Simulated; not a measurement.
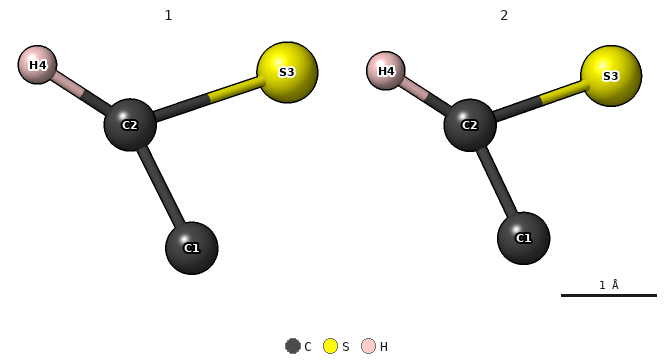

Two geometries of C2HS (charge −1), drawn at one scale. One is the start of a relaxation, the other its converged end. The picture is a ball-and-stick view, seen at a tilt.

Computed with an electronic-structure code, RKS PBE-D4/def2-SVPD. (force threshold 0.03 eV/Å; at most 250 steps)

> Which one is relaxed?

Structure 2 is the relaxed one. It is one of the separated reactants of a reaction. Over 6 geometry steps the energy falls by 0.883 eV. The largest force component goes from 4.8 to 0.0013 eV/Å. The largest moves after the best rigid fit, 0.15 Å, are those of S3 and H4. By element the largest moves are S 0.15 Å, H 0.15 Å, C 0.11 Å. Among the contacts that change: C2–S3 2.020 → 1.823 Å, C1–C2 1.451 → 1.318 Å, C2–H4 1.209 → 1.099 Å. Bond angles that change, for instance: C1–C2–S3 83.8° → 85.9°. The run took 5.5 s on 2 threads of Intel Xeon Platinum 8223CL @ 3.00GHz, on a shared host.
